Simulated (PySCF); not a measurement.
Excited-state calculation of C2H7ClGe

- system: C2H7ClGe
- method: TDDFT PBE0/def2-SVPD, vertical, gas phase, core orbitals frozen in the response (PySCF 2.14.0)

The geometry comes from this level: GFN2-xTB.

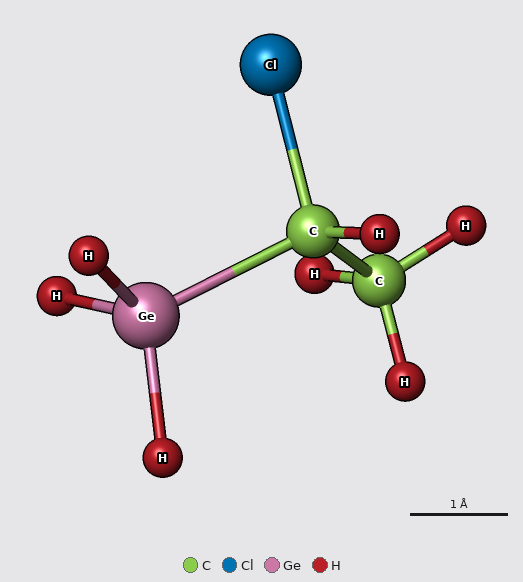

Fig. 1: The structure (ball-and-stick view, seen at a tilt). Sticks mark near contacts.

## Key numbers

| quantity | value |
| --- | --- |
| outcome | converged |
| total energy | −2616.650797 hartree |
| HOMO | −7.90 eV |
| LUMO | 0.20 eV |
| dipole moment | 1.91 D |
| mean polarisability | 70.06 a.u. |
| lowest singlet excitation | 6.70 eV |
| hardware | 1 CPU thread, shared host |
| wall time | 19 s |
| peak memory | 0.77 GiB |

Spin–orbit coupling is left out, which matters for the heavy atoms.

## Input
```
{"job": {"kind": "uv", "xc": "PBE0", "basis": "def2-SVPD", "nstates": 6, "ntriplets": 2}, "charge": 0, "multiplicity": 1}
C     -1.425293    -0.333777    -0.065929
C     -0.255787     0.619746    -0.169563
Cl    -0.304512     1.795784     1.181646
Ge     1.526652    -0.229660     0.016315
H     -2.373228     0.200928    -0.097256
H     -1.389575    -1.033611    -0.900682
H     -1.376191    -0.899901     0.862673
H     -0.336766     1.217841    -1.077838
H      1.761236    -1.242948    -1.062900
H      2.585603     0.816322    -0.053787
H      1.593285    -0.908055     1.341358
```

The first line tells a small driver script what to run in PySCF; the rest is the geometry in Å.

Launch command:
```bash
OMP_NUM_THREADS=1 python <driver script> task.json out
```

## Log
```
coarse grid: 41400 points
cycle   1  E = -2616.6236448631  dE = -4.438e-01  |g| = 4.155e-01  |ddm| = 3.884e+00
cycle   2  E = -2616.6226124048  dE =  1.032e-03  |g| = 4.420e-01  |ddm| = 8.792e-01
cycle   3  E = -2616.6506531352  dE = -2.804e-02  |g| = 2.243e-02  |ddm| = 4.703e-01
cycle   4  E = -2616.6507200749  dE = -6.694e-05  |g| = 1.574e-02  |ddm| = 5.569e-02
cycle   5  E = -2616.6507831531  dE = -6.308e-05  |g| = 4.123e-03  |ddm| = 2.748e-02
cycle   6  E = -2616.6507876168  dE = -4.464e-06  |g| = 6.913e-04  |ddm| = 8.211e-03
final grid: 84808 points
cycle   7  E = -2616.6507972590  dE = -1.965e-08  |g| = 8.057e-04  |ddm| = 5.593e-03
cycle   8  E = -2616.6507971254  dE =  1.336e-07  |g| = 1.084e-03  |ddm| = 2.787e-03
cycle   9  E = -2616.6507974244  dE = -2.991e-07  |g| = 1.201e-04  |ddm| = 1.570e-03
cycle  10  E = -2616.6507974285  dE = -4.030e-09  |g| = 9.883e-06  |ddm| = 2.043e-04
cycle  11  E = -2616.6507974285  dE = -2.956e-11  |g| = 2.781e-06  |ddm| = 1.962e-05
```

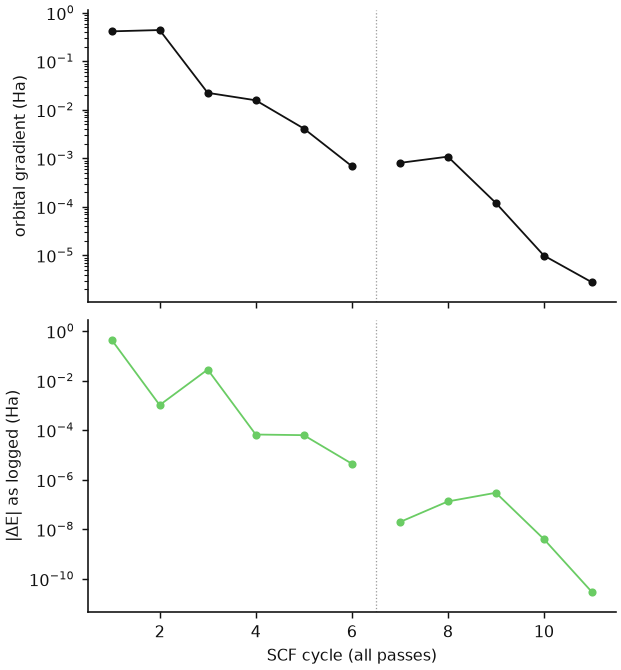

Fig. 2: Convergence of the self-consistent field: orbital gradient and size of the energy change against the SCF cycle. The dotted line marks the change from a coarse to the final integration grid. The first 6 cycles use a coarse grid, the final grid takes over at cycle 7, and the field converges after 11 cycles in all.

```
converged SCF energy = -2616.6507974285

Static polarisability (au): isotropic 70.058, principal 59.849 71.347 78.977

Singlet excitations
state   eV       nm        f      main configurations
  1   6.7031    185.0   0.02042   H->L 0.82
  2   7.2258    171.6   0.02731   H->L+1 0.53, H->L+2 0.28, H->L 0.16
  3   7.2826    170.2   0.00179   H-1->L 0.74, H-1->L+1 0.14
  4   7.6110    162.9   0.10906   H->L+2 0.60, H->L+1 0.36
  5   7.8907    157.1   0.02236   H-1->L+1 0.45, H-1->L+2 0.30, H-1->L 0.22
  6   7.9675    155.6   0.01566   H->L+3 0.94

Triplet excitations (Tamm-Dancoff, eV): 6.0339 6.6115
```

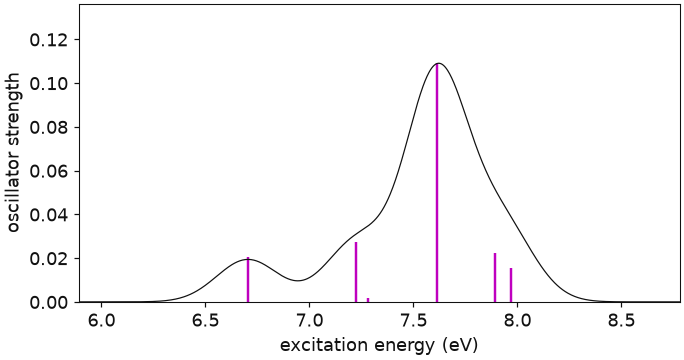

Fig. 3: Computed excitations as sticks (degenerate states added up, dark ones marked on the axis), with a Gaussian envelope of 0.35 eV full width at half maximum, scaled to the tallest. Of the 6 states the lowest lies at 6.70 eV (f = 0.020); the strongest line is at 7.61 eV, or 163 nm (f = 0.109).

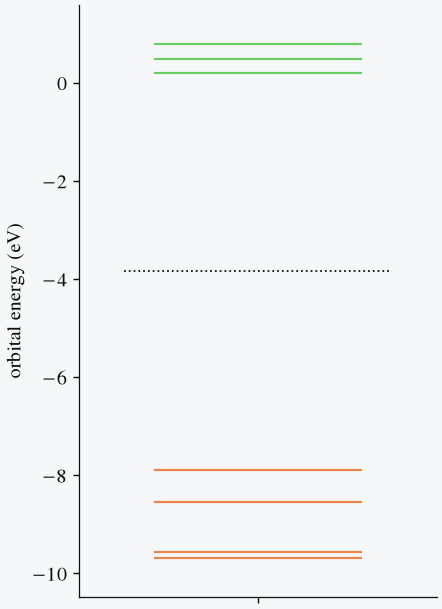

Fig. 4: Orbital energies near the frontier; the dotted line parts filled from empty levels, and levels within 0.02 eV of each other stand side by side. Highest filled −7.90 eV, lowest empty 0.20 eV, 8.10 eV apart.

Hardware used: one thread of Intel Xeon Platinum 8259CL. The machine was shared with other jobs.
